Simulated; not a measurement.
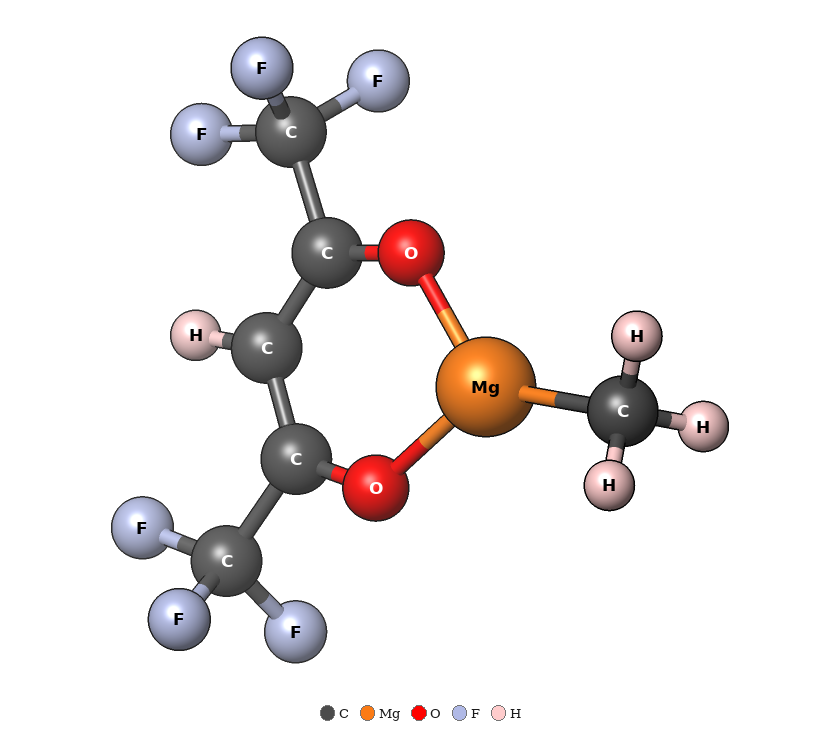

The picture shows the input geometry.

The calculation was set up as follows.

```yaml
crystal:
  periodic: [false, false, false]
  atoms:
    - {symbol: C, position_ang: [-2.730089, -2.808177, -0.335570]}
    - {symbol: Mg, position_ang: [-1.293342, -1.328649, -0.164008]}
    - {symbol: O, position_ang: [-1.313178, 0.633957, -0.010472]}
    - {symbol: C, position_ang: [-0.329358, 1.402140, 0.096437]}
    - {symbol: C, position_ang: [-0.710149, 2.888788, 0.199272]}
    - {symbol: F, position_ang: [-1.484401, 3.083798, 1.264561]}
    - {symbol: F, position_ang: [0.353450, 3.683503, 0.310550]}
    - {symbol: F, position_ang: [-1.389071, 3.257030, -0.885017]}
    - {symbol: C, position_ang: [1.017877, 1.049859, 0.129858]}
    - {symbol: C, position_ang: [1.412205, -0.283090, 0.039835]}
    - {symbol: C, position_ang: [2.912980, -0.617182, 0.081356]}
    - {symbol: F, position_ang: [3.266118, -1.249097, -1.035885]}
    - {symbol: F, position_ang: [3.168719, -1.417579, 1.114028]}
    - {symbol: F, position_ang: [3.676259, 0.468328, 0.201092]}
    - {symbol: O, position_ang: [0.672983, -1.287905, -0.075383]}
    - {symbol: H, position_ang: [-3.646351, -2.435024, -0.803687]}
    - {symbol: H, position_ang: [-3.014308, -3.213311, 0.641215]}
    - {symbol: H, position_ang: [-2.377863, -3.651312, -0.938135]}
    - {symbol: H, position_ang: [1.765717, 1.819523, 0.226354]}
basis:
  gaussian: {orbitals: "6-31G*"}
hamiltonian: {xc: {name: PBE}, dispersion: d3bj}
md: {timestep: 0.5 fs, n_steps: 50, ensemble: nve, temperature: 1000, initial_velocities: maxwell_boltzmann, seed: 565}
```

Command:

```sh
dft run in.yaml --threads 11 --pin off --events-out ev --progress --plain --max-ram 174080MiB --backend cuda --devices 0, --max-vram 75GiB
```

What the program printed (its end):

```
mean field -32096.59382805 eV, -1179.5280673281 hartree, gradient 2.6e-5 eV, S^2 0.000000; 1 other end points of the search recorded, 0 dependent functions left out
the calculation of the forces begins
reference -32096.59388129 eV, -1179.5280692846 hartree; 61, 61 occupied and 176, 176 virtual orbitals, 2390 factors
md step    50: t =    25.00 fs  T =   495.2 K  F+E_penalty+E_count = -32097.06338867 eV  E_kin = 1.088092 eV  conserved = -32095.97529665 eV  (59 SCF iters, 3 dispersion substeps)
Total energy: -32097.06344191 eV, -1179.5453253192 hartree
Atom 0 at    -2.882477    -2.933596    -0.378926 Å, force     2.674101     0.025653    -1.771689 eV/Å
Atom 1 at    -1.488659    -1.349649     0.164136 Å, force     0.771565    -0.020816    -1.146940 eV/Å
Atom 2 at    -1.193412     0.614420    -0.185927 Å, force    -0.407246    -0.010920     0.464584 eV/Å
Atom 3 at    -0.204347     1.409042     0.037043 Å, force    -3.527461     1.099719    -0.113034 eV/Å
Atom 4 at    -0.696089     2.933791     0.245669 Å, force     1.766529    -1.315269    -2.504332 eV/Å
Atom 5 at    -1.549405     3.013863     1.230171 Å, force    -0.867305     0.306924     0.987128 eV/Å
Atom 6 at     0.397541     3.737806     0.494425 Å, force    -0.962876    -0.136467    -0.273412 eV/Å
Atom 7 at    -1.334851     3.322940    -0.949011 Å, force     0.891676    -0.099430     1.553800 eV/Å
Atom 8 at     1.082631     1.018071     0.092011 Å, force     2.064310     1.910300     0.536171 eV/Å
Atom 9 at     1.458496    -0.299959    -0.098924 Å, force    -0.527774    -1.931681    -0.237931 eV/Å
Atom 10 at     2.918243    -0.569115     0.029480 Å, force     1.008548    -0.042355     0.929894 eV/Å
Atom 11 at     3.292788    -1.307856    -1.033642 Å, force     0.901443     0.548396     0.159773 eV/Å
Atom 12 at     3.078875    -1.346263     1.164971 Å, force     0.445113     0.674146    -0.630092 eV/Å
Atom 13 at     3.679330     0.618124     0.192597 Å, force    -0.469609    -2.016951    -0.505658 eV/Å
Atom 14 at     0.805277    -1.404857    -0.317518 Å, force    -0.769413     1.752422     0.698014 eV/Å
Atom 15 at    -3.375689    -2.689867    -1.360138 Å, force     0.128226    -0.136886     0.770978 eV/Å
Atom 16 at    -3.542417    -3.205229     0.381714 Å, force    -1.731305    -0.382951     1.393391 eV/Å
Atom 17 at    -2.223179    -3.859347    -0.545316 Å, force    -0.610418     0.980681     0.014338 eV/Å
Atom 18 at     1.855103     1.822434     0.305654 Å, force    -0.778102    -1.204515    -0.324981 eV/Å
Dipole moment:    -0.154906     0.052574     0.384938 e Å
```

Self-consistency was reached.

The run behind this (19 atoms in its input) took 35 s (wall time) on one NVIDIA H100 GPU, with 11 threads of AMD EPYC 7R13. The host was shared with other jobs. The program was a development build.
